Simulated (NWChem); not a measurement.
## GW calculation of SiH$_{2}$F

SiH$_{2}$F, multiplicity 2, SMILES F[SiH2], computed with G0W0 (SPW92)/6-31G**, UKS (NWChem 7.3.0).

Some settings of this run were made unusual or wrong on purpose.

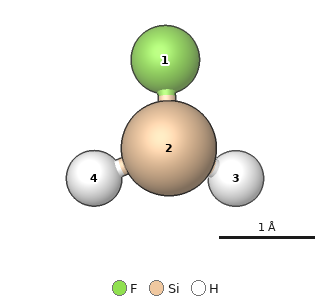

**Figure 1.** The structure as given in the input (ball-and-stick view, seen on its broad side; atoms are numbered from 1 in the order of the input). Bond lengths as drawn: F–Si 0.97 Å and H–Si 0.87 Å.

Input file:
```
start calc
title "FH2Si"
memory stack 880 mb heap 220 mb global 1100 mb
geometry units angstrom noautosym nocenter noautoz
 F     0.723354    0.388524   -0.255306
 Si   -0.073290   -0.158952   -0.148122
 H    -0.731958    0.407112   -0.156984
 H     0.081894   -0.636684    0.560412
end
basis spherical bse
 * library 6-31G**
end
basis "ri basis" spherical bse
 * library def2-TZVP-RIFIT
end
dft
 xc slater pw91lda
 mult 2
 grid fine
 convergence energy 1e-05
 direct
 iterations 75
 print low
end
gw
 method analytic
 states alpha occ 2 vir 1
 states beta occ 2 vir 1
end
task dft gw
```

Run on 1 thread of Intel Xeon (Sapphire Rapids), 64 GiB of memory available, shared host.

Launch command:
```bash
nwchem calc.nw > calc.out
```

What the program printed:
```
Northwest Computational Chemistry Package (NWChem) 7.3.0
             --------------------------------------------------------

           Job information
           ---------------

    nwchem branch   = 7.3.0
    use scalapack   = T
    input           = calc.nw
    prefix          = calc.
    data base       = ./calc.db
    status          = startup
    nproc           =        1

           Memory information
           ------------------

    heap     =     28835834 doubles =      220.0 Mbytes
    stack    =    115343359 doubles =      880.0 Mbytes
    global   =    144179200 doubles =     1100.0 Mbytes (distinct from heap & stack)
    total    =    288358393 doubles =     2200.0 Mbytes
    verify   = yes
    hardfail = no

           Directory information
           ---------------------

  0 permanent = .
  0 scratch   = .

                                NWChem Input Module
                                -------------------

                                       FH2Si
                                       -----

 Scaling coordinates for geometry "geometry" by  1.889725989
 (inverse scale =  0.529177249)

                             Geometry "geometry" -> ""
                             -------------------------

 Output coordinates in angstroms (scale by  1.889725989 to convert to a.u.)

  No.       Tag          Charge          X              Y              Z
 ---- ---------------- ---------- -------------- -------------- --------------
    1 F                    9.0000     0.72335400     0.38852400    -0.25530600
    2 Si                  14.0000    -0.07329000    -0.15895200    -0.14812200
    3 H                    1.0000    -0.73195800     0.40711200    -0.15698400
    4 H                    1.0000     0.08189400    -0.63668400     0.56041200

      Atomic Mass
      -----------

      F                 18.998400
      Si                27.976930
      H                  1.007825

 Effective nuclear repulsion energy (a.u.)      92.4991021546

            Nuclear Dipole moment (a.u.)
            ----------------------------
        X                 Y               Z
 ---------------- ---------------- ----------------
     9.1350525918     1.9687467705    -7.4984969734

            XYZ format geometry
            -------------------
     4
 geometry
 F                     0.72335400     0.38852400    -0.25530600
 Si                   -0.07329000    -0.15895200    -0.14812200
 H                    -0.73195800     0.40711200    -0.15698400
 H                     0.08189400    -0.63668400     0.56041200

 ==============================================================================
                                internuclear distances
 ------------------------------------------------------------------------------
       center one      |      center two      | atomic units |  angstroms
 ------------------------------------------------------------------------------
    2 Si               |   1 F                |     1.83786  |     0.97255
    3 H                |   2 Si               |     1.64129  |     0.86853
    4 H                |   2 Si               |     1.64127  |     0.86852
 ------------------------------------------------------------------------------
                         number of included internuclear distances:          3
 ==============================================================================

 ==============================================================================
                                 internuclear angles
 ------------------------------------------------------------------------------
        center 1       |       center 2       |       center 3       |  degrees
 ------------------------------------------------------------------------------
    1 F                |   2 Si               |   3 H                |   104.67
    1 F                |   2 Si               |   4 H                |   104.67
    3 H                |   2 Si               |   4 H                |   120.15
 ------------------------------------------------------------------------------
                            number of included internuclear angles:          3
 ==============================================================================

 Summary of "ao basis" -> "" (spherical)
 ------------------------------------------------------------------------------
       Tag                 Description            Shells   Functions and Types
 ---------------- ------------------------------  ------  ---------------------
 *                          6-31G**                   on all atoms

 Summary of "ri basis" -> "" (spherical)
 ------------------------------------------------------------------------------
       Tag                 Description            Shells   Functions and Types
 ---------------- ------------------------------  ------  ---------------------
 *                      def2-TZVP-RIFIT               on all atoms

                                 NWChem GW Module
                                 ----------------

                                       FH2Si

                                 NWChem DFT Module
                                 -----------------

                                       FH2Si

                      Basis "ao basis" -> "ao basis" (spherical)
                      -----
  [basis functions not shown]

 Summary of "ao basis" -> "ao basis" (spherical)
 ------------------------------------------------------------------------------
       Tag                 Description            Shells   Functions and Types
 ---------------- ------------------------------  ------  ---------------------
 F                          6-31G**                  6       14   3s2p1d
 Si                         6-31G**                  8       18   4s3p1d
 H                          6-31G**                  3        5   2s1p

  Caching 1-el integrals
   Time after variat. SCF:      0.1
   Time prior to 1st pass:      0.1

           Memory utilization after 1st SCF pass:
           Heap Space remaining (MW):        0.00                  46
          Stack Space remaining (MW):      115.34           115342852

   convergence    iter        energy       DeltaE   RMS-Dens  Diis-err    time
 ---------------- ----- ----------------- --------- --------- ---------  ------
 d= 0,ls=0.0,diis     1   -386.7116819465 -4.79D+02  1.68D-02  2.70D-01     0.4
                                                     1.30D-02  2.71D-01
 d= 0,ls=0.0,diis     2   -386.6767536473  3.49D-02  1.02D-02  3.32D-01     0.7
                                                     8.17D-03  3.28D-01
 d= 0,ls=0.0,diis     3   -386.7683994855 -9.16D-02  1.65D-03  9.24D-03     0.9
                                                     1.33D-03  9.11D-03
 d= 0,ls=0.0,diis     4   -386.7710845319 -2.69D-03  2.72D-04  4.69D-05     1.1
                                                     1.59D-04  4.15D-05
 d= 0,ls=0.0,diis     5   -386.7711069906 -2.25D-05  5.26D-05  2.76D-06     1.3
                                                     4.06D-05  2.85D-06
  Resetting Diis
 d= 0,ls=0.0,diis     6   -386.7711083477 -1.36D-06  9.97D-06  5.72D-08     1.6
                                                     3.63D-06  3.00D-08
 d= 0,ls=0.0,diis     7   -386.7711083727 -2.50D-08  2.38D-06  1.18D-09     1.8
                                                     1.61D-06  2.59D-09

         Total DFT energy =     -386.771108372731
      One electron energy =     -720.336842263007
           Coulomb energy =      272.439644764239
    Exchange-Corr. energy =      -31.373013028608
 Nuclear repulsion energy =       92.499102154645

 Numeric. integr. density =       25.000000948674

     Total iterative time =      1.6s

     --------------------------
     Expectation value of S2:
     --------------------------
      <S2> =      0.7505 (Exact =     0.7500)

                             ***********************
                             ***        GW       ***
                             ***********************

                      Basis "ri basis" -> "ri basis" (spherical)
                      -----
  [basis functions not shown]

 Summary of "ri basis" -> "ri basis" (spherical)
 ------------------------------------------------------------------------------
       Tag                 Description            Shells   Functions and Types
 ---------------- ------------------------------  ------  ---------------------
 F                      def2-TZVP-RIFIT             22       76   8s6p4d3f1g
 Si                     def2-TZVP-RIFIT             29      113   9s7p6d5f2g
 H                      def2-TZVP-RIFIT              7       15   4s2p1d

                 Memory Information
                 ------------------
          Available GA per process is          1100.0 MBs
          Available stack per process is        880.0 MBs
          Available heap per process is           0.0 MBs

          Peak memory in Initialization
              Peak GA per process is                  2.3 MBs
              Peak stack per process is               0.0 MBs
              Peak heap per process is                2.4 MBs
              Memory not in MA per process            0.0 MBs

          Peak memory in AFF Calculation
              Peak GA per process is                  7.2 MBs
              Peak stack per process is               4.1 MBs
              Peak heap per process is                0.0 MBs
              Memory not in MA per process            4.1 MBs

          Computing 2-center integrals
          Computing Inverse Cholesky factor
          Computing 3-center integrals
          Computing V_xc ...

 Grid_pts file          = ./calc.gridpts.0
 Record size in doubles =  12289        No. of grid_pts per rec  =   3070
 Max. records in memory =     88        Max. recs in file   = *********

          Computing Sigma_x
          Computing RPA polarizability
          Solving quasiparticle equations

                  Alpha Orbitals
          State     Energy (eV)     Error (eV)
          -----------------------------------
@GW        12        -12.590           0.002
@GW        13         -6.449           0.002
@GW        14          3.697           0.002

                   Beta Orbitals
          State     Energy (eV)     Error (eV)
          -----------------------------------
@GW        11        -15.951           0.005
@GW        12        -12.312           0.002
@GW        13          1.833           0.002

   Applying  -3.0492 eV scissor-shift to rest of particle states

   Applying   3.5953 eV scissor-shift to rest of hole states

   Applying  -4.3254 eV scissor-shift to rest of particle states

   Applying   3.8366 eV scissor-shift to rest of hole states

     GW Timing Statistics
   ------------------------
   Init.   :          0.0s
     ERIs  :          0.1s
     Distr.:          0.0s
     Vxc   :          0.1s
   Sigma_x :          0.0s
   RPA     :          0.1s
   Wmn     :          0.0s
   Sigma_c :          0.0s
   GW total:          0.4s

 Task  times  cpu:        2.2s     wall:        2.2s
 Total times  cpu:        2.2s     wall:        2.2s
```

What the run reported:

| quantity | value |
| --- | --- |
| outcome | converged |
| total energy | −386.771108 hartree |
| ⟨S²⟩ | 0.750 |
| wall time | 3.3 s |
| peak memory | 0.12 GiB |

What went wrong:

Some settings of this run were drawn to be unusual or wrong (geometry set to all distances times 0.6 (from GFN2-xTB)). It converged; results that depend on the unusual settings are not reference values.
